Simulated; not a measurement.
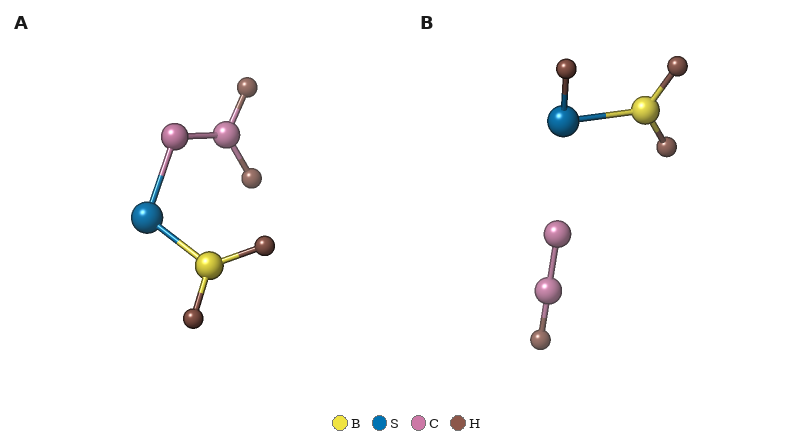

2 stationary structures of one formula. Charge −1, singlet. Geometries: PBE0-D4/def2-TZVPD. Electronic energies: RHF-CCSD(T) (frozen core)/def2-TZVPPD, without zero-point energy. No frequency run is at hand to confirm each as a minimum. Each is one conformer, not always the lowest.

**Which is lowest in energy, and by how much?**

A is lowest (C1); B lies 26.3 kcal/mol above it (C1).

Give E(B) − E(A) in kcal/mol at these levels too: r2SCAN-D4/def2-TZVPPD; PBE-D4/def2-TZVPPD; PBE0-D4/def2-TZVPPD; PBE0-D4/def2-TZVPD; B3LYP-D4/def2-TZVPPD; RHF-CCSD(T) (frozen core)/def2-TZVPPD; ωB97M-V/def2-TZVPPD.

```json
{"level": "r2SCAN-D4/def2-TZVPPD", "E(B) − E(A) (kcal/mol)": "+32.5"}
{"level": "PBE-D4/def2-TZVPPD", "E(B) − E(A) (kcal/mol)": "+33.4"}
{"level": "PBE0-D4/def2-TZVPPD", "E(B) − E(A) (kcal/mol)": "+33.2"}
{"level": "PBE0-D4/def2-TZVPD", "E(B) − E(A) (kcal/mol)": "+33.2"}
{"level": "B3LYP-D4/def2-TZVPPD", "E(B) − E(A) (kcal/mol)": "+28.1"}
{"level": "RHF-CCSD(T) (frozen core)/def2-TZVPPD", "E(B) − E(A) (kcal/mol)": "+26.3"}
{"level": "ωB97M-V/def2-TZVPPD", "E(B) − E(A) (kcal/mol)": "+26.5"}
```

Run times: 14 timed runs behind this (inputs of 8 atoms) took 5.5 s to 3.3 min of wall time each (median 10 s), on 2 threads of Arm Neoverse N1. For example: PBE-D4/def2-TZVPPD (2 runs), 5.5 s each; CCSD(T)/def2-TZVPPD (2 runs), 3.2 to 3.3 min each. This isn't a like-for-like benchmark. The hosts were shared, and the program was a development build.
